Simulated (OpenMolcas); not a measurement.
```
&GATEWAY
Basis set
Pa.ANO-RCC-VDZP.
Pa1 0.0 0.0 0.0 Angstrom
End of basis
Basis set
Cl.ANO-RCC-VDZP.
L1 2.446000 0.000000 0.000000 Angstrom
L2 0.000000 2.446000 0.000000 Angstrom
L3 0.000000 0.000000 2.446000 Angstrom
End of basis
Basis set
Cs.EMB-AIMP.Seijo.0s.0s.ECP.Cs2ZrCl6.
PseudoCharge
* 4 symmetry-unique lattice sites within 7.6 angstrom
End of basis
Basis set
Cl.EMB-AIMP.Seijo.0s.0s.ECP.Cs2ZrCl6.
PseudoCharge
* 12 symmetry-unique lattice sites within 7.6 angstrom
End of basis
Basis set
Zr.EMB-AIMP.Seijo.0s.0s.ECP.Cs2ZrCl6.
PseudoCharge
* 6 symmetry-unique lattice sites within 7.6 angstrom
End of basis
Symmetry
XYZ
AngMom=0.0 0.0 0.0
AMFI
RICD
XField
1385 Angstrom 0
* Evjen-weighted lattice charges
&SEWARD
&RASSCF
FileOrb=start.orb
Symmetry=2
Spin=2
nActEl=1 0 0
Inactive=48 49
Ras2=0 7
CIRoot=7 7 1
SDav=7
CIMx=300
Iter=150 100
PrWF=0.3
OrbListing=Nothing
MaxOrb=0
LevShft=1.0
>>> COPY $Project.JobIph JOB001
&RASSI
NrOfJobIphs=1 7
1 2 3 4 5 6 7
IphNames
JOB001
EJob
SpinOrbit
DIPRint=1.0
SOCoupling=1000.0
Subsets=2
Property=9
'ANGMOM' 1 'ANGMOM' 2 'ANGMOM' 3 'MLTPL  1' 1 'MLTPL  1' 2 'MLTPL  1' 3
'AMFI' 1 'AMFI' 2 'AMFI' 3
SOProperty=3
'ANGMOM' 1 'ANGMOM' 2 'ANGMOM' 3
```

Launched with:
```bash
OMP_NUM_THREADS=1 MOLCAS_MEM=2457 MOLCAS_PROJECT=a pymolcas a.inp > a.log  # once for each step of the input, in one work folder
```

Computed with OpenMolcas: state-averaged CASSCF, active space 1 electron in the shell 5f, basis ANO-RCC-VDZP on all atoms, DKH2 scalar Hamiltonian, spin-orbit coupling by RASSI with atomic mean-field integrals. Powder susceptibility by Van Vleck's formula.

Pa⁴⁺ (5f) as a dopant in Cs₂ZrCl₆, a cluster with its 6 nearest Cl⁻ at 2.446 Å (octahedron) embedded in model potentials and point charges; the geometry was set, not optimised. The cluster and the levels that result:

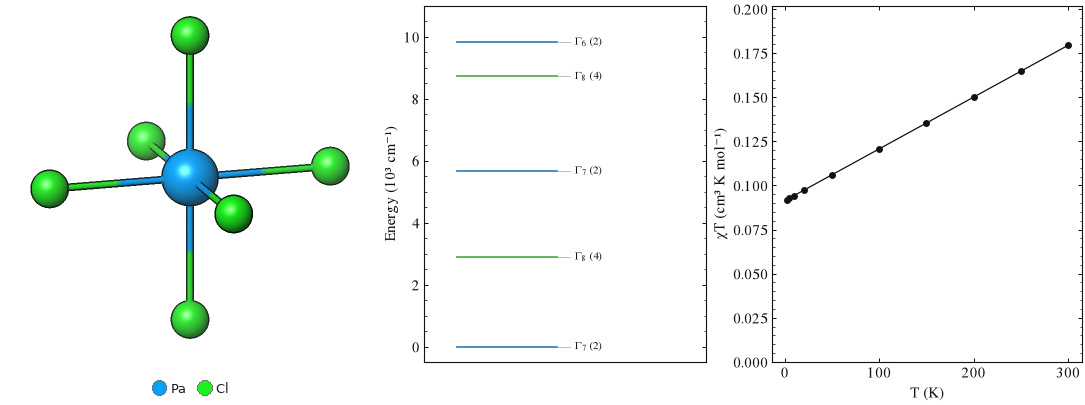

Labels give the representation in O, Td, D4 or D3 as the site allows (double group for half-integer spin) where it could be assigned and, in brackets, the degeneracy; spin-free states, where drawn, share the zero of the spin-orbit levels.

The ground level is Γ₇, a Kramers doublet, 100 % from states of spin multiplicity 2. Its principal g values are 0.99, 0.99 and 0.99, isotropic. The next level lies at 2,890 cm⁻¹ (Γ₈). The lowest J multiplet spreads over 2,890 cm⁻¹. χT is 0.0919 cm³ K mol⁻¹ at 2 K and 0.179 at 300 K, an effective moment of 1.20 μB. The active orbitals hold 90 to 100 % metal character (Löwdin), and the Mulliken charge of the metal is +1.53.

Caveat: covalent bonds, ligand orbitals missing from the active space; the geometry is set by hand, with no relaxation and no charge compensation.

Run time: the OpenMolcas run behind this (15 atoms in its input) took 24 s on one thread of Arm Neoverse V2. The host was shared, so the time is rough.
